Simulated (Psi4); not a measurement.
**Run report: C2H6AlCl, single-point calculation (part 1 of 2)**

C2H6AlCl, computed with PBE/def2-SVP, UKS, dispersion D3(BJ) (Psi4 1.11).

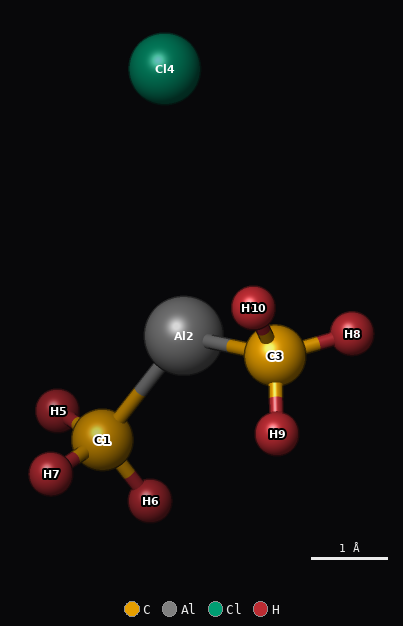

The structure (ball-and-stick view, seen at a tilt; atoms are numbered from 1 in the order of the input). Sticks mark near contacts. Bond lengths as drawn: Al–C 1.94 Å and C–H 1.09 to 1.10 Å.

The input (calc.inp):
```
memory 1.6 GB

molecule geom {
  C
  Al 1 1.942257
  C 2 1.942095 1 125.76271
  Cl 2 3.8045 3 116.42394 1 179.96366
  H 1 1.091591 2 112.53704 3 -179.35155
  H 1 1.095057 5 108.13202 2 -122.62505
  H 1 1.095169 5 108.08672 6 -114.85132
  H 3 1.09454 2 110.7133 1 121.13043
  H 3 1.0927 8 108.07705 2 123.72043
  H 3 1.094446 9 108.08443 8 -114.81292
  units angstrom
  symmetry c1
}

set basis def2-SVP
set reference uks
set guess_mix true

set reference uhf
set stability_analysis follow
set max_attempts 5
energy("scf")
set reference uks
set stability_analysis none
set guess read
set guess_mix false

e = energy("pbe-d3bj")
print_variables()
```

Run on 1 thread of Intel Xeon @ 2.50GHz (Skylake/Cascade Lake), 96 GiB of memory available, shared host.

Launch command:
```bash
psi4 calc.inp calc.out -n 1
```

What the program printed:
```
Psi4 1.11 release

   => Loading Basis Set <=

    Name: DEF2-SVP
    Role: ORBITAL
    Keyword: BASIS

         ---------------------------------------------------------
                                   SCF
                              UHF Reference
                        1 Threads,   1525 MiB Core
         ---------------------------------------------------------

  ==> Geometry <==

    Molecular point group: c1
    Full point group: C1

    Geometry (in Angstrom), charge = 0, multiplicity = 1:

       Center              X                  Y                   Z               Mass
    ------------   -----------------  -----------------  -----------------  -----------------
         C            0.000840281703    -1.010851789879    -2.480189602421    12.000000000000
         AL           0.000840281703    -1.010851789879    -0.537932602421    26.981538530000
         C            0.000840281703    -2.586753818594     0.597085364360    12.000000000000
         CL          -0.001320634870     2.354122608158     1.237218906886    34.968852682000
         H            0.012250750373    -0.002688040347    -2.898575269738     1.007825032230
         H            0.871265059079    -1.550549260703    -2.867794014374     1.007825032230
         H           -0.882870910171    -1.529450216040    -2.866848806759     1.007825032230
         H            0.877197896025    -2.591556830354     1.252823173625     1.007825032230
         H            0.001455960706    -3.516803858709     0.023500293232     1.007825032230
         H           -0.875982473852    -2.592111054501     1.252039715655     1.007825032230

  Running in c1 symmetry.

  Rotational constants: A =      0.16578  B =      0.04044  C =      0.03290 [cm^-1]
  Rotational constants: A =   4969.83401  B =   1212.38341  C =    986.41793 [MHz]
  Nuclear repulsion =  151.818751317073293

  Charge       = 0
  Multiplicity = 1
  Electrons    = 48
  Nalpha       = 24
  Nbeta        = 24

  ==> Algorithm <==

  SCF Algorithm Type is DF.
  DIIS enabled.
  MOM disabled.
  Fractional occupation disabled.
  Guess Type is SAD.
  Energy threshold   = 1.00e-06
  Density threshold  = 1.00e-06
  Integral threshold = 1.00e-12

  ==> Primary Basis <==

  Basis Set: DEF2-SVP
    Blend: DEF2-SVP
    Number of shells: 46
    Number of basis functions: 94
    Number of Cartesian functions: 98
    Spherical Harmonics?: true
    Max angular momentum: 2

   => Loading Basis Set <=

    Name: (DEF2-SVP AUX)
    Role: JKFIT
    Keyword: DF_BASIS_SCF

  ==> Integral Setup <==

  DFHelper Memory: AOs need 0.034 GiB; user supplied 1.118 GiB.
  SCF_SUBTYPE=INCORE selected. In-core MEM_DF algorithm will be used.
  Using in-core AOs.

  ==> MemDFJK: Density-Fitted J/K Matrices <==

    J tasked:                   Yes
    K tasked:                   Yes
    wK tasked:                   No
    Memory [MiB]:              1144
    Algorithm:                 Core
    Schwarz Cutoff:           1E-12
    Mask sparsity (%):      11.6795
    Fitting Condition:        1E-10

   => Auxiliary Basis Set <=

  Basis Set: (DEF2-SVP AUX)
    Blend: DEF2-UNIVERSAL-JKFIT
    Number of shells: 162
    Number of basis functions: 514
    Number of Cartesian functions: 608
    Spherical Harmonics?: true
    Max angular momentum: 4

  Minimum eigenvalue in the overlap matrix is 1.3629828933E-02.
  Reciprocal condition number of the overlap matrix is 2.5351571886E-03.
    Using symmetric orthogonalization.

  ==> Pre-Iterations <==

  SCF Guess: Superposition of Atomic Densities via on-the-fly atomic UHF (no occupation information).

   -------------------------
    Irrep   Nso     Nmo
   -------------------------
     A         94      94
   -------------------------
    Total      94      94
   -------------------------

  ==> Iterations <==

                           Total Energy        Delta E     RMS |[F,P]|

   @DF-UHF iter SAD:  -779.06858348879837   -7.79069e+02   0.00000e+00
  Mixing beta HOMO/LUMO orbitals (24,25)
   @DF-UHF iter   1:  -780.11935910596276   -1.05078e+00   5.56905e-03 ADIIS/DIIS
   @DF-UHF iter   2:  -780.06349538455208    5.58637e-02   4.86143e-03 ADIIS/DIIS
   @DF-UHF iter   3:  -780.22475560295743   -1.61260e-01   3.51145e-03 ADIIS/DIIS
   @DF-UHF iter   4:  -780.28708044765028   -6.23248e-02   8.07296e-04 ADIIS/DIIS
   @DF-UHF iter   5:  -780.29869702903511   -1.16166e-02   3.00384e-04 ADIIS/DIIS
   @DF-UHF iter   6:  -780.30375359443508   -5.05657e-03   1.98606e-04 ADIIS/DIIS
   @DF-UHF iter   7:  -780.30523760569406   -1.48401e-03   1.12427e-04 ADIIS/DIIS
   @DF-UHF iter   8:  -780.30596358516823   -7.25979e-04   8.29763e-05 DIIS
   @DF-UHF iter   9:  -780.30624831307057   -2.84728e-04   2.22540e-05 DIIS
   @DF-UHF iter  10:  -780.30627396581110   -2.56527e-05   1.00285e-05 DIIS
   @DF-UHF iter  11:  -780.30627811956822   -4.15376e-06   1.78306e-06 DIIS
   @DF-UHF iter  12:  -780.30627835325424   -2.33686e-07   7.06548e-07 DIIS
  Energy and wave function converged.

    Negative totally symmetric eigenvalue detected: -0.032477
    Wavefunction unstable!
    Lowest UHF->UHF stability eigenvalues:
       A -0.032477

    Rotating orbitals by 0.5 * pi / 2 radians along unstable eigenvector.
    Running SCF again with the rotated orbitals.
   @DF-UHF iter  13:  -780.02937948534782   -7.80029e+02   3.97465e-03 ADIIS/DIIS
   @DF-UHF iter  14:  -780.26352948230215   -2.34150e-01   2.66617e-03 ADIIS/DIIS
   @DF-UHF iter  15:  -780.30793280686476   -4.44033e-02   5.99741e-04 ADIIS/DIIS
   @DF-UHF iter  16:  -780.31476634530975   -6.83354e-03   2.52705e-04 ADIIS/DIIS
   @DF-UHF iter  17:  -780.31529441887346   -5.28074e-04   1.03851e-04 ADIIS/DIIS
   @DF-UHF iter  18:  -780.31539790686384   -1.03488e-04   4.21724e-05 DIIS
   @DF-UHF iter  19:  -780.31545258104131   -5.46742e-05   2.11754e-05 DIIS
   @DF-UHF iter  20:  -780.31548297896427   -3.03979e-05   1.59137e-05 DIIS
   @DF-UHF iter  21:  -780.31551367072075   -3.06918e-05   5.50217e-06 DIIS
   @DF-UHF iter  22:  -780.31551649924290   -2.82852e-06   1.73431e-06 DIIS
   @DF-UHF iter  23:  -780.31551663668517   -1.37442e-07   6.38754e-07 DIIS
    Wavefunction stable under totally symmetric rotations.
    Lowest totally symmetric eigenvalue: 0.020654
    Lowest UHF->UHF stability eigenvalues:
       A 0.020654

    Stability analysis over.

  ==> Post-Iterations <==

   @Spin Contamination Metric:   7.152267850E-01
   @S^2 Expected:                0.000000000E+00
   @S^2 Observed:                7.152267850E-01
   @S   Expected:                0.000000000E+00
   @S   Observed:                0.000000000E+00

    Orbital Energies [Eh]
    ---------------------

    Alpha Occupied:

       1A   -104.773729     2A    -58.478389     3A    -11.217210
       4A    -11.216568     5A    -10.533004     6A     -8.022519
       7A     -8.001785     8A     -8.001762     9A     -4.911175
      10A     -3.230451    11A     -3.227023    12A     -3.223880
      13A     -1.053761    14A     -0.931134    15A     -0.920591
      16A     -0.564311    17A     -0.559747    18A     -0.553426
      19A     -0.553295    20A     -0.509673    21A     -0.492648
      22A     -0.435913    23A     -0.435738    24A     -0.416376

    Alpha Virtual:

      25A      0.046388    26A      0.065208    27A      0.132902
      28A      0.169490    29A      0.240765    30A      0.246593
      31A      0.248980    32A      0.250903    33A      0.273854
      34A      0.278868    35A      0.301880    36A      0.488049
      37A      0.513998    38A      0.520358    39A      0.540557
      40A      0.575681    41A      0.578582    42A      0.662029
      43A      0.667562    44A      0.713771    45A      0.734776
      46A      0.755700    47A      0.787189    48A      0.790319
      49A      0.880393    50A      0.883819    51A      0.910526
      52A      0.917169    53A      0.925503    54A      0.928837
      55A      0.995399    56A      1.025409    57A      1.028376
      58A      1.032008    59A      1.050525    60A      1.074160
      61A      1.074160    62A      1.097127    63A      1.102198
      64A      1.160259    65A      1.186217    66A      1.199120
      67A      1.458334    68A      1.471023    69A      1.497166
      70A      1.540318    71A      1.802577    72A      1.803459
      73A      2.021477    74A      2.022065    75A      2.026044
      76A      2.032688    77A      2.092095    78A      2.140770
      79A      2.239903    80A      2.245544    81A      2.261588
      82A      2.278434    83A      2.547216    84A      2.575404
      85A      2.737866    86A      2.740230    87A      2.752130
      88A      2.755431    89A      3.020735    90A      3.025079
      91A      3.268461    92A      3.270890    93A      3.279418
      94A      3.283542

    Beta Occupied:

       1A   -104.764593     2A    -58.481080     3A    -11.219472
       4A    -11.218725     5A    -10.523865     6A     -7.996990
       7A     -7.996989     8A     -7.983403     9A     -4.915928
      10A     -3.234010    11A     -3.232231    12A     -3.228450
      13A     -0.957956    14A     -0.937199    15A     -0.925631
      16A     -0.567725    17A     -0.561122    18A     -0.556954
      19A     -0.554465    20A     -0.532573    21A     -0.431258
      22A     -0.416971    23A     -0.416523    24A     -0.276156

    Beta Virtual:

      25A     -0.007061    26A      0.041110    27A      0.122865
      28A      0.149774    29A      0.235901    30A      0.245054
      31A      0.247090    32A      0.247988    33A      0.261205
      34A      0.274217    35A      0.287770    36A      0.481918
      37A      0.505265    38A      0.517504    39A      0.525271
      40A      0.540849    41A      0.548763    42A      0.656120
      43A      0.657794    44A      0.715626    45A      0.743762
      46A      0.752060    47A      0.782012    48A      0.787008
      49A      0.878740    50A      0.881606    51A      0.907542
      52A      0.914869    53A      0.923442    54A      0.925152
      55A      0.984437    56A      1.034819    57A      1.081410
      58A      1.081412    59A      1.092061    60A      1.098173
      61A      1.109938    62A      1.119031    63A      1.125042
      64A      1.169020    65A      1.194250    66A      1.275901
      67A      1.454028    68A      1.469350    69A      1.494880
      70A      1.538145    71A      1.802445    72A      1.803247
      73A      2.020812    74A      2.021629    75A      2.025541
      76A      2.031752    77A      2.089194    78A      2.138445
      79A      2.237697    80A      2.242871    81A      2.258809
      82A      2.275806    83A      2.544468    84A      2.572830
      85A      2.735805    86A      2.738116    87A      2.750042
      88A      2.753178    89A      3.019384    90A      3.023719
      91A      3.266869    92A      3.269563    93A      3.278126
      94A      3.281931

    Final Occupation by Irrep:
              A
    DOCC [    24 ]
    SOCC [     0 ]
    NA   [    24 ]
    NB   [    24 ]

  @DF-UHF Final Energy:  -780.31551663668517

   => Energetics <=

    Nuclear Repulsion Energy =            151.8187513170732927
    One-Electron Energy =               -1380.0744361879537792
    Two-Electron Energy =                 447.9401682341953119
    Total Energy =                       -780.3155166366851745

  UHF NO Occupations:
  HONO-2 :   22  A 1.9995137
  HONO-1 :   23  A 1.9982524
  HONO-0 :   24  A 1.5383545
  LUNO+0 :   25  A 0.4616455
  LUNO+1 :   26  A 0.0017476
  LUNO+2 :   27  A 0.0004863
  LUNO+3 :   28  A 0.0001552

Computation Completed

Properties will be evaluated at   0.000000,   0.000000,   0.000000 [a0]

Properties computed using the SCF density matrix

 Multipole Moments:

 ------------------------------------------------------------------------------------
     Multipole            Electronic (a.u.)      Nuclear  (a.u.)        Total (a.u.)
 ------------------------------------------------------------------------------------

 L = 1.  Multiply by 2.5417464519 to convert [e a0] to [Debye]
 Dipole X            :         -0.0026032            0.0035386            0.0009354
 Dipole Y            :         10.9520680          -12.2639103           -1.3118423
 Dipole Z            :          5.6592321           -6.3568171           -0.6975851
 Magnitude           :                                                    1.4857846

 ------------------------------------------------------------------------------------

	total time  =          5 seconds =       0.08 minutes

   => Loading Basis Set <=

    Name: DEF2-SVP
    Role: ORBITAL
    Keyword: BASIS

   => PBE-D3(BJ): Empirical Dispersion <=

        s6 =       1.000000
        s8 =       0.787500
        a1 =       0.428900
        a2 =       4.440700

         ---------------------------------------------------------
                                   SCF
                              UKS Reference
                        1 Threads,   1525 MiB Core
         ---------------------------------------------------------

  ==> Geometry <==

    Molecular point group: c1
    Full point group: C1

    Geometry (in Angstrom), charge = 0, multiplicity = 1:
```
